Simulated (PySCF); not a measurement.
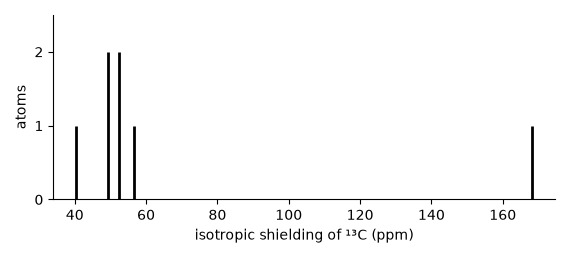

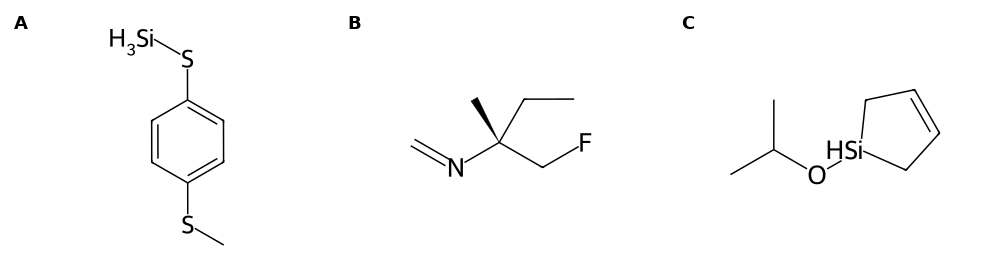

The sticks are computed shieldings of one of the molecules, for one fixed geometry (PBE0-D3(BJ)/def2-SVP) with near-equal lines merged to their mean. Low shielding means a high chemical shift. Method: GIAO PBE0/pcSseg-1 NMR shielding, non-relativistic, IEF-PCM water (PySCF 2.14.0).

Match the spectrum to a structure.

Answer. A, `CSc1ccc(S[SiH3])cc1`. Its 7 C atoms give lines at 40.3, 49.3 (2 atoms), 52.5 (2 atoms), 56.7, 168.2 ppm.

Run times: 3 timed runs behind this (PBE0/pcSseg-1 NMR shielding; inputs of 20 to 23 atoms) took 39 to 52 s of wall time each, on one thread (processor not recorded).
